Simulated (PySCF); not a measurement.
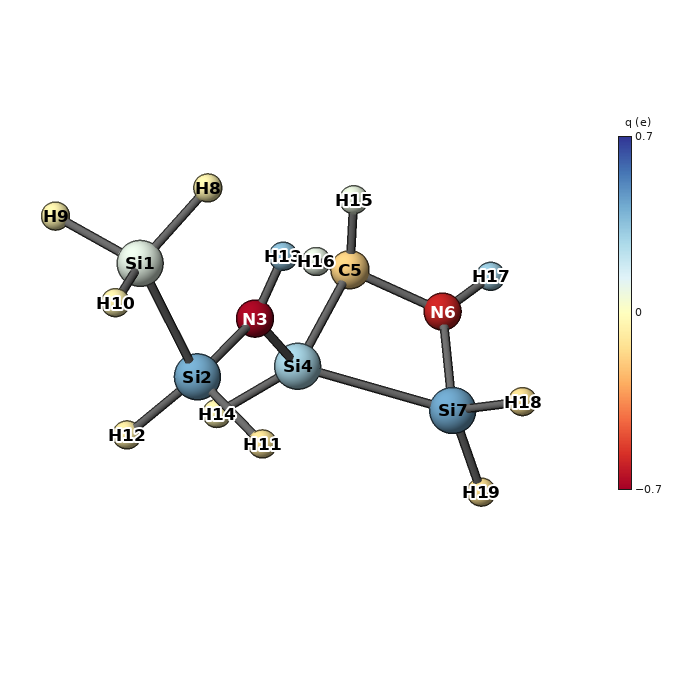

Atoms are coloured by their ESP-fitted charges. Computed geometry: GFN2-xTB optimisation. No frequency run is at hand to confirm it as a minimum. Level of theory: PBE0/pcSseg-1, gas phase (PySCF 2.14.0).

Which atom carries the highest charge (most positive or least negative)?

Si7 (0.42 e).

And the lowest?

N3 (−0.67 e).

List the ESP-fitted charges.

| atom | value (e) |
| --- | --- |
| Si1 | 0.10 |
| Si2 | 0.40 |
| N3 | −0.67 |
| Si4 | 0.28 |
| C5 | −0.17 |
| N6 | −0.58 |
| Si7 | 0.42 |
| H8 | −0.05 |
| H9 | −0.05 |
| H10 | −0.05 |
| H11 | −0.11 |
| H12 | −0.07 |
| H13 | 0.35 |
| H14 | −0.05 |
| H15 | 0.09 |
| H16 | 0.09 |
| H17 | 0.32 |
| H18 | −0.12 |
| H19 | −0.13 |

The geometry is semi-empirical. Around Si such bond lengths and angles can be off by a tenth of an ångström or more and by several degrees, and values that hang on the shape move with them.

Time and hardware: the PBE0/pcSseg-1 NMR shielding run behind this (19 atoms in its input) took 2.2 min of wall time on one thread of Intel Xeon at 2.5 GHz, with a peak memory of 0.94 GiB. The host was shared, so the time is rough.
